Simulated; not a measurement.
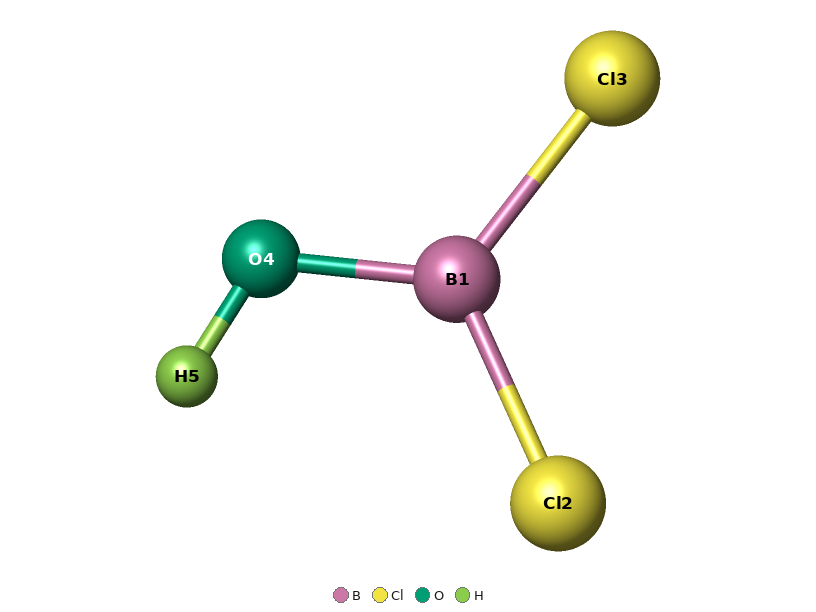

Harmonic vibrations computed with RKS PBE0-D4/def2-TZVP at a stationary point of the same level.

How many imaginary frequencies does it have?

A minimum: no imaginary frequency, and the lowest mode lies at 265 cm⁻¹.

How many vibrational modes are there, and where do they lie?

9 modes: 265, 355, 507, 566, 584, 867, 1129, 1383, 3871 cm⁻¹.

A run of the PBE0-D4/def2-TZVP vibrational analysis behind this (5 atoms in its input) needed 17 s (wall time) on 8 threads of Arm Neoverse V2. The host was shared with other jobs. The program was a development build.
